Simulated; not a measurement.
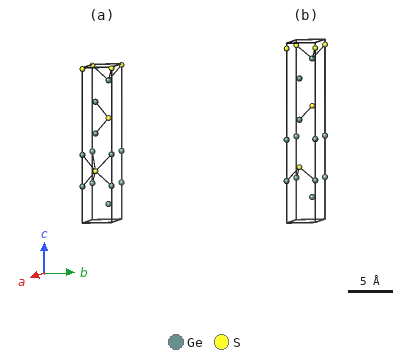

The structure of a crystal of Ge2S (built on the 3R molybdenite_160 type) before (left) and after (right) a relaxation, at one scale.

A ball-and-stick model of the conventional cell (3 times the calculation's cell), seen slightly off an axis. Lengths and directions refer to the drawn axes.

Case: 3R molybdenite type (R3m, No. 160).

Theory: DFT PBE, scalar-relativistic, plane waves, PAW. (plane-wave cutoff 420 eV; k-point mesh 18 × 18 × 18; occupations gaussian; smearing width 0.1 eV; no spin polarisation; cell and atoms relaxed; force threshold 0.01 eV/Å; at most 80 steps)

Q: Summarise the run.

A: The run was cut off at its time limit before the relaxation converged, so the last structure is only a point on the way. After 14 accepted moves (17 points after the start) the energy has fallen by 11.3 meV per atom. The largest force component goes from 0.18 to 0.0033 eV/Å. The pressure goes from 0.25 to 0.00 GPa. The line search rejected the trial steps at points 9, 11 of the run. At 1 point the geometry stayed and the basis and grid were re-selected for the new cell (energy shift of 1.5 meV per atom at most each time). A Ge atom moves most relative to the cell: 0.50 Å along +c. By element the largest moves are Ge 0.50 Å, S 0.46 Å. Cell: a = b 3.376 → 3.314 Å (−1.8 %), c 17.818 → 20.634 Å (+15.8 %). Volume +11.6 %. Some distances before and after: Ge–S 2.808 → 3.814 Å, Ge–S 2.527 → 2.395 Å. Bond angles that change, for instance: S–Ge–S 83.8° → 87.5°, Ge–S–Ge 83.8° → 87.5°. The space group stays R3m (No. 160). The run took 43 min on 1 thread of Arm Neoverse N1, with other jobs on the host, peak memory 0.97 GiB.
